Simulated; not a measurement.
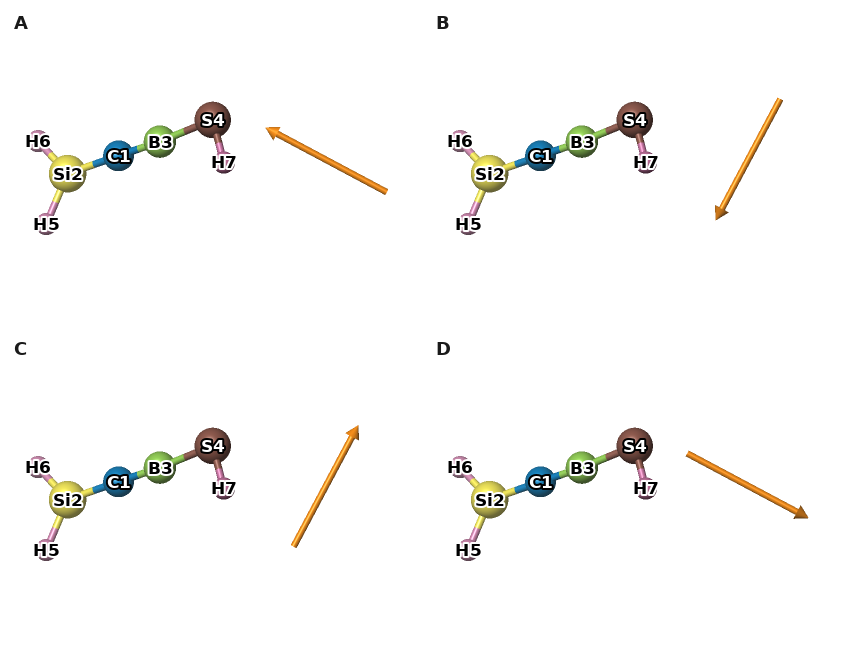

The same molecule four times, each with an arrow. The geometry was computed by an optimisation with PBE0-D4/def2-TZVP. No frequency run is at hand to confirm it as a minimum. Level of theory: RKS PBE0-D4/def2-TZVP.

**Which arrow points along the dipole moment, from the negative to the positive end?**

B. The dipole moment is 1.16 D; it points from the side of S4 to the side of H5 (the outermost atoms at the two ends).

The PBE0-D4/def2-TZVP run behind this (7 atoms in its input) took 62 s of wall time on 2 threads of Intel Xeon Platinum 8488C. The host was shared, and the program was a development build.
